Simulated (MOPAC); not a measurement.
## Run report: CH5BrFNSi, geometry relaxation (part 1 of 2)

The run: geometry relaxation of CH5BrFNSi, SMILES N[SiH](Br)CF. Method and program: MNDOD, closed shell, COSMO solvent methanol (MOPAC 23.2.5).

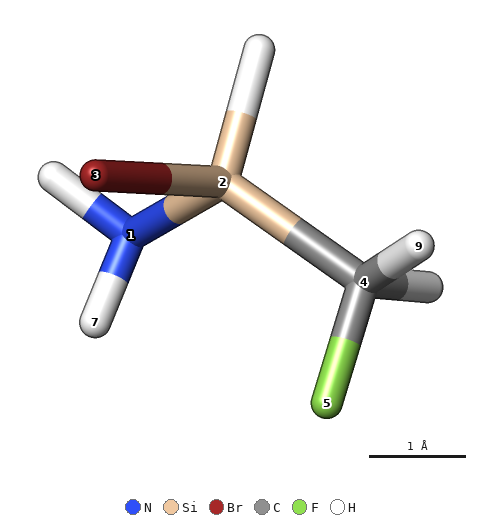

The starting structure (stick view, seen at a tilt; atoms are numbered from 1 in the order of the input).

The input (calc.mop)
```
MNDOD CYCLES=200 EF GNORM=0.1 EPS=32.6 SYMMETRY AUX(PRECISION=6) T=10M THREADS=1


N    0.000000  1    0.000000  1    0.000000  1     0   0   0
Si   1.705526  1    0.000000  1    0.000000  1     1   0   0
Br   2.202705  1  105.334567  1    0.000000  1     2   1   0
C    1.842650  1  114.402924  1  121.881147  1     2   1   3
F    1.365108  1  110.083263  1  301.176546  1     4   2   1
H    1.017649  1  108.566771  1   55.283660  1     1   2   3
H    1.018239  1  108.234821  1  301.277322  1     1   2   3
H    1.479827  1  105.991515  1  245.490828  1     2   1   3
H    1.093697  1  112.030190  1  181.655150  1     4   2   1
H    1.093754  1  111.730196  1   60.295147  1     4   2   1
```

Machine: 1 thread of Arm Neoverse N1, 98 GiB of memory available, shared host.

Launched with:
```bash
obabel -:"N[SiH](Br)CF" --gen3d -omopin -xk "MNDOD CYCLES=200 EF GNORM=0.1 EPS=32.6 SYMMETRY AUX(PRECISION=6) T=10M THREADS=1" -O calc.mop
mopac calc.mop
```

Output
```
MOPAC v23.2.5
MNDOD CALCULATION RESULTS

 *  MNDOD      - The MNDOD Hamiltonian to be used
 *  SYMMETRY   - SYMMETRY CONDITIONS TO BE IMPOSED
 *  EPS=32.6   - USE COSMO IMPLICIT SOLVATION MODEL
 *  EF         - USE EF ROUTINE FOR MINIMUM SEARCH
 *  THREADS=1  - MULTI-THREADING NOT USED
 *  CYCLES=    - DO A MAXIMUM OF 200 STEPS
 *  GNORM      - EXIT WHEN GRADIENT NORM DROPS BELOW 0.100
 *  AUX        - OUTPUT AUXILIARY INFORMATION

                    PARAMETER DEPENDENCE DATA

        REFERENCE ATOM      FUNCTION NO.    DEPENDENT ATOM(S)

             DESCRIPTIONS OF THE FUNCTIONS USED

MNDOD CYCLES=200 EF GNORM=0.1 EPS=32.6 SYMMETRY AUX(PRECISION=6) T=10M THREADS=1

  ATOM    CHEMICAL      BOND LENGTH      BOND ANGLE     TWIST ANGLE
 NUMBER    SYMBOL       (ANGSTROMS)      (DEGREES)       (DEGREES)
   (I)                     NA:I           NB:NA:I       NC:NB:NA:I       NA    NB    NC
     1       N          0.00000000  *    0.0000000  *    0.0000000  *     0     0     0
     2      Si          1.70552600  *    0.0000000  *    0.0000000  *     1     0     0
     3      Br          2.20270500  *  105.3345670  *    0.0000000  *     2     1     0
     4       C          1.84265000  *  114.4029240  *  121.8811470  *     2     1     3
     5       F          1.36510800  *  110.0832630  *  -58.8234540  *     4     2     1
     6       H          1.01764900  *  108.5667710  *   55.2836600  *     1     2     3
     7       H          1.01823900  *  108.2348210  *  -58.7226780  *     1     2     3
     8       H          1.47982700  *  105.9915150  * -114.5091720  *     2     1     3
     9       H          1.09369700  *  112.0301900  * -178.3448500  *     4     2     1
    10       H          1.09375400  *  111.7301960  *   60.2951470  *     4     2     1

          CARTESIAN COORDINATES

    NO.       ATOM           X           Y           Z

     1         N          0.0000      0.0000      0.0000
     2        Si          1.7055      0.0000      0.0000
     3        Br          2.2880      2.1243      0.0000
     4         C          2.4668     -0.8863      1.4249
     5         F          2.0561     -0.3251      2.5996
     6         H         -0.3240      0.5494     -0.7930
     7         H         -0.3186      0.5021      0.8266
     8         H          2.1132     -0.5901     -1.2944
     9         H          3.5592     -0.8376      1.4021
    10         H          2.1756     -1.9403      1.4486

           Empirical Formula: C H5 N Si Br F  =    10 atoms

      MOLECULAR POINT GROUP   :   C1

      RHF CALCULATION, NO. OF DOUBLY OCCUPIED LEVELS = 16

          Geometry optimization using EF

          DIAGONAL MATRIX USED AS START HESSIAN
```

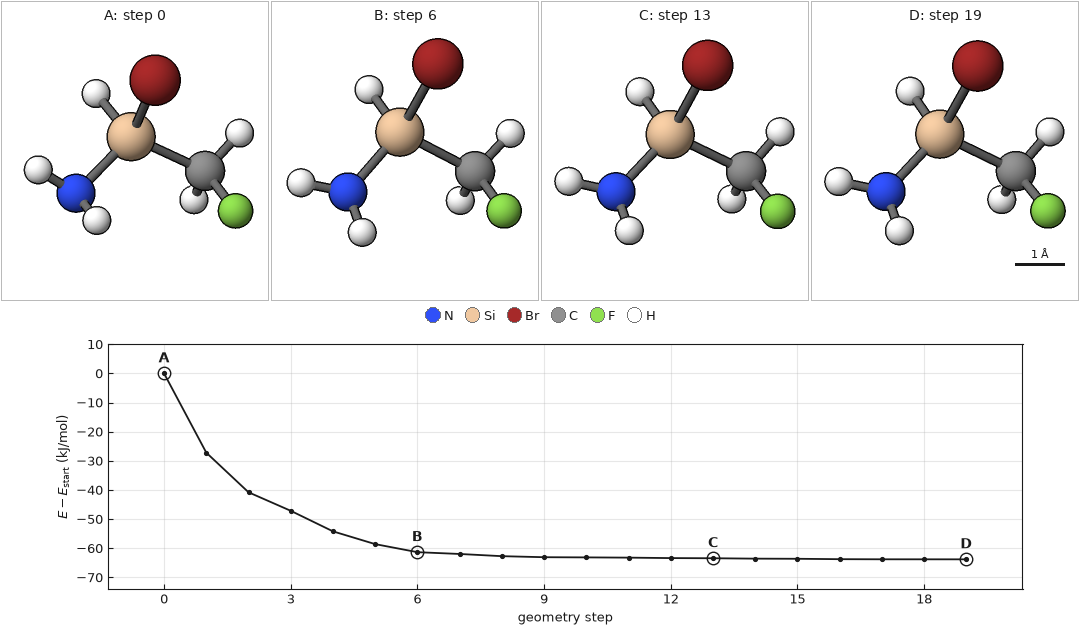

Frames of the relaxation (ball-and-stick view, seen at a tilt) above the curves, on which the letters mark them (steps are counted from 0).

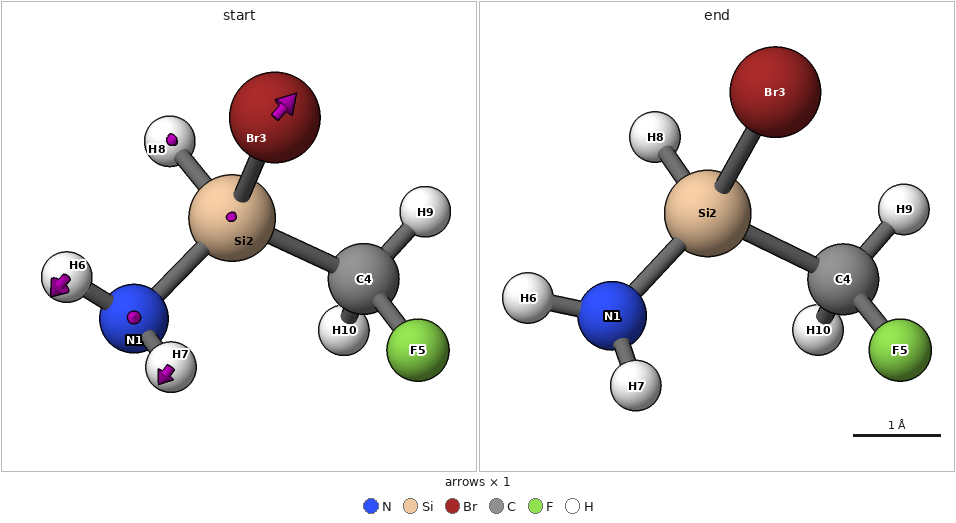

Before (left) and after (right) the relaxation, at one scale (ball-and-stick view, seen at a tilt). The pink arrows give the displacements, at true length. Over 19 geometry steps the energy falls by 63.8 kJ/mol. The largest move after the best rigid fit is that of Br3, 0.40 Å. By element the largest moves are Br 0.40 Å, H 0.35 Å, N 0.15 Å, Si 0.09 Å, F 0.05 Å, C 0.04 Å. Distances before and after: Si2–Br3 2.203 → 2.301 Å, Si2–C4 1.843 → 1.918 Å, Si2–H8 1.480 → 1.414 Å, C4–H10 1.094 → 1.129 Å. Among the angles that change: Si2–N1–H7 108.2° → 123.9°, Si2–N1–H6 108.6° → 122.0°, N1–Si2–Br3 105.3° → 113.2°. (Atoms are counted from 1 in the order of the input.)

```
 CYCLE:     1 TIME:   0.016 TIME LEFT: 10.00M  GRAD.:   123.070 HEAT: -82.15707
 CYCLE:     2 TIME:   0.008 TIME LEFT: 10.00M  GRAD.:    77.817 HEAT: -88.65657
 CYCLE:     3 TIME:   0.012 TIME LEFT: 10.00M  GRAD.:    54.798 HEAT: -91.90580
 CYCLE:     4 TIME:   0.008 TIME LEFT: 10.00M  GRAD.:    47.232 HEAT: -93.42521
 CYCLE:     5 TIME:   0.012 TIME LEFT: 10.00M  GRAD.:    38.644 HEAT: -95.11064
 CYCLE:     6 TIME:   0.008 TIME LEFT: 10.00M  GRAD.:    27.166 HEAT: -96.15763
 CYCLE:     7 TIME:   0.012 TIME LEFT: 10.00M  GRAD.:    17.532 HEAT: -96.81843
 CYCLE:     8 TIME:   0.008 TIME LEFT: 10.00M  GRAD.:    15.498 HEAT: -96.96513
 CYCLE:     9 TIME:   0.008 TIME LEFT: 10.00M  GRAD.:    12.495 HEAT: -97.14580
 CYCLE:    10 TIME:   0.012 TIME LEFT: 10.00M  GRAD.:    10.599 HEAT: -97.23121
 CYCLE:    11 TIME:   0.008 TIME LEFT: 10.00M  GRAD.:     8.956 HEAT: -97.24630
 CYCLE:    12 TIME:   0.008 TIME LEFT: 10.00M  GRAD.:     7.831 HEAT: -97.26578
 CYCLE:    13 TIME:   0.012 TIME LEFT: 10.00M  GRAD.:     7.228 HEAT: -97.30307
 CYCLE:    14 TIME:   0.008 TIME LEFT: 10.00M  GRAD.:     6.410 HEAT: -97.31618
 CYCLE:    15 TIME:   0.008 TIME LEFT: 10.00M  GRAD.:     4.377 HEAT: -97.34891
 CYCLE:    16 TIME:   0.012 TIME LEFT: 10.00M  GRAD.:     4.095 HEAT: -97.35997
 CYCLE:    17 TIME:   0.008 TIME LEFT: 10.00M  GRAD.:     4.581 HEAT: -97.39239
 CYCLE:    18 TIME:   0.016 TIME LEFT: 10.00M  GRAD.:     3.753 HEAT: -97.40194
 CYCLE:    19 TIME:   0.043 TIME LEFT: 10.00M  GRAD.:     3.596 HEAT: -97.40364
 CYCLE:    20 TIME:   0.062 TIME LEFT: 10.00M  GRAD.:     3.547 HEAT: -97.40549

     TRUST RADIUS NOW LESS THAN  0.00010 OPTIMIZATION TERMINATING
      THE GEOMETRY MAY NOT BE COMPLETELY OPTIMIZED
      (TO CONTINUE, ADD 'LET DDMIN=0.0' TO THE KEYWORD LINE)

 -------------------------------------------------------------------------------
 MNDOD CYCLES=200 EF GNORM=0.1 EPS=32.6 SYMMETRY AUX(PRECISION=6) T=10M THREADS=1

     GEOMETRY OPTIMISED USING EIGENVECTOR FOLLOWING (EF).
     SCF FIELD WAS ACHIEVED

                              MNDOD CALCULATION

          FINAL HEAT OF FORMATION =        -97.40549 KCAL/MOL =    -407.54457 KJ/MOL
          VAN DER WAALS AREA      =        137.59 SQUARE ANGSTROMS

          DIELECTRIC ENERGY       =         -0.41902 EV
          COSMO AREA              =        137.59 SQUARE ANGSTROMS
          COSMO VOLUME            =        131.31 CUBIC ANGSTROMS

          GRADIENT NORM           =          3.54706          =       1.12168 PER ATOM
          IONIZATION POTENTIAL    =         10.962576 EV
          HOMO LUMO ENERGIES (EV) =        -10.963  0.118
          NO. OF FILLED LEVELS    =         16
          MOLECULAR WEIGHT        =        158.0451         POINT GROUP:  C1

          MOLECULAR DIMENSIONS (Angstroms)

            Atom       Atom       Distance
            H     9    H     6     4.85174
            H    10   Br     3     4.21582
            F     5    H     8     3.45655

          SCF CALCULATIONS        =         41

          WALL-CLOCK TIME         =      0.367 SECONDS
          COMPUTATION TIME        =      0.367 SECONDS

       FINAL  POINT  AND  DERIVATIVES

   PARAMETER     ATOM    TYPE            VALUE        GRADIENT
      1          1  N    CARTESIAN X    -0.325892     -0.000000  KCAL/ANGSTROM
      2          1  N    CARTESIAN Y    -0.308260      0.000000  KCAL/ANGSTROM
      3          1  N    CARTESIAN Z    -0.023990     -0.000000  KCAL/ANGSTROM
      4          2 Si    BOND            1.724073     -0.002762  KCAL/ANGSTROM
      5          2 Si    ANGLE          -7.323094      0.000000  KCAL/RADIAN
      6          2 Si    DIHEDRAL      -11.165375      0.000000  KCAL/RADIAN
      7          3 Br    BOND            2.301046     -2.391583  KCAL/ANGSTROM
      8          3 Br    ANGLE         113.244963      1.424376  KCAL/RADIAN
      9          3 Br    DIHEDRAL        5.894456      0.000000  KCAL/RADIAN
     10          4  C    BOND            1.918135     -0.575804  KCAL/ANGSTROM
     11          4  C    ANGLE         113.142908      0.474063  KCAL/RADIAN
     12          4  C    DIHEDRAL      119.536824     -0.389720  KCAL/RADIAN
     13          5  F    BOND            1.364958     -0.980038  KCAL/ANGSTROM
     14          5  F    ANGLE         111.687464      1.451356  KCAL/RADIAN
     15          5  F    DIHEDRAL      302.899033     -0.117660  KCAL/RADIAN
     16          6  H    BOND            1.007171     -0.248187  KCAL/ANGSTROM
     17          6  H    ANGLE         121.950383     -0.152134  KCAL/RADIAN
     18          6  H    DIHEDRAL       82.167839     -0.132265  KCAL/RADIAN
     19          7  H    BOND            1.005926     -0.284081  KCAL/ANGSTROM
     20          7  H    ANGLE         123.858972      0.286692  KCAL/RADIAN
     21          7  H    DIHEDRAL      285.400833     -0.027586  KCAL/RADIAN
     22          8  H    BOND            1.413832      0.069044  KCAL/ANGSTROM
     23          8  H    ANGLE         111.935416      0.536791  KCAL/RADIAN
     24          8  H    DIHEDRAL      243.695655     -0.425060  KCAL/RADIAN
     25          9  H    BOND            1.128311     -0.238160  KCAL/ANGSTROM
     26          9  H    ANGLE         110.774443      0.395901  KCAL/RADIAN
     27          9  H    DIHEDRAL      180.733756      0.084302  KCAL/RADIAN
     28         10  H    BOND            1.129355     -0.232677  KCAL/ANGSTROM
     29         10  H    ANGLE         109.484754      0.147746  KCAL/RADIAN
     30         10  H    DIHEDRAL       64.198726      0.090476  KCAL/RADIAN

  ATOM    CHEMICAL      BOND LENGTH      BOND ANGLE     TWIST ANGLE
 NUMBER    SYMBOL       (ANGSTROMS)      (DEGREES)       (DEGREES)
   (I)                     NA:I           NB:NA:I       NC:NB:NA:I       NA    NB    NC
     1       N         -0.32589167  *   -0.3082596  *   -0.0239896  *     0     0     0
     2      Si          1.72407339  *   -7.3230943  *  -11.1653755  *     1     0     0
     3      Br          2.30104636  *  113.2449633  *    5.8944561  *     2     1     0
     4       C          1.91813545  *  113.1429076  *  119.5368242  *     2     1     3
     5       F          1.36495762  *  111.6874638  *  -57.1009672  *     4     2     1
     6       H          1.00717125  *  121.9503829  *   82.1678394  *     1     2     3
     7       H          1.00592596  *  123.8589719  *  -74.5991669  *     1     2     3
     8       H          1.41383214  *  111.9354162  * -116.3043453  *     2     1     3
     9       H          1.12831088  *  110.7744428  * -179.2662442  *     4     2     1
    10       H          1.12935487  *  109.4847539  *   64.1987257  *     4     2     1

                             CARTESIAN COORDINATES

   1    N       -0.325891672    -0.308259612    -0.023989550
   2   Si        1.398181715    -0.308259612    -0.023989550
   3   Br        2.306319772     1.806001394    -0.023989550
   4    C        2.152058516    -1.177771977     1.510566294
   5    F        1.716833251    -0.613374140     2.674672546
   6    H       -0.858871258    -0.191802999    -0.870609029
   7    H       -0.886343938    -0.086420261     0.781347395
   8    H        1.926334592    -0.889427117    -1.199668155
   9    H        3.279325960    -1.143047714     1.476687568
  10    H        1.874001840    -2.272287994     1.497854380

           Empirical Formula: C H5 N Si Br F  =    10 atoms

      MOLECULAR POINT GROUP   :   C1
```
